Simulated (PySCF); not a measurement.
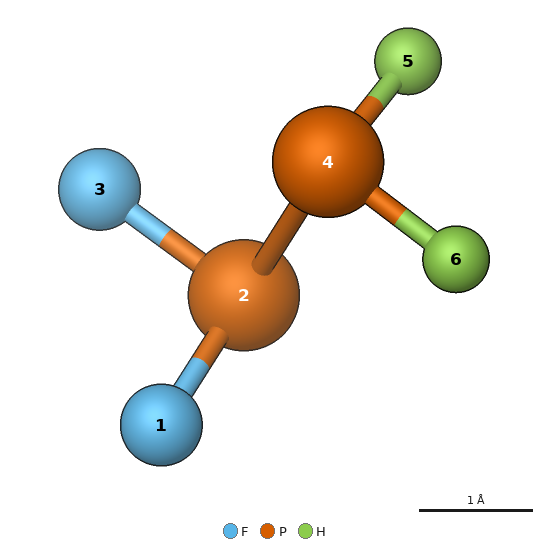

Orthographic view with a scale bar. Computed geometry: PBE0-D3(BJ)/def2-SVP optimisation. No frequency run is at hand to confirm it as a minimum.

Reconstruct the coordinates (Å) as seen: x to the right, y up, z towards the viewer, origin at the mean of the atomic positions.

```xyz
6
F2H2P2
F   -1.08  -1.71   0.02
P   -0.35  -0.56  -0.85
F   -1.62   0.38  -1.15
P    0.40   0.62   0.90
H    1.11   1.51   0.03
H    1.53  -0.24   1.04
```

Cost: the PBE0-D3(BJ)/def2-SVP geometry optimisation behind this (6 atoms in its input) took 13 s (wall time) on one thread of Arm Neoverse V1, with a peak memory of 0.32 GiB. The host was shared with other jobs.
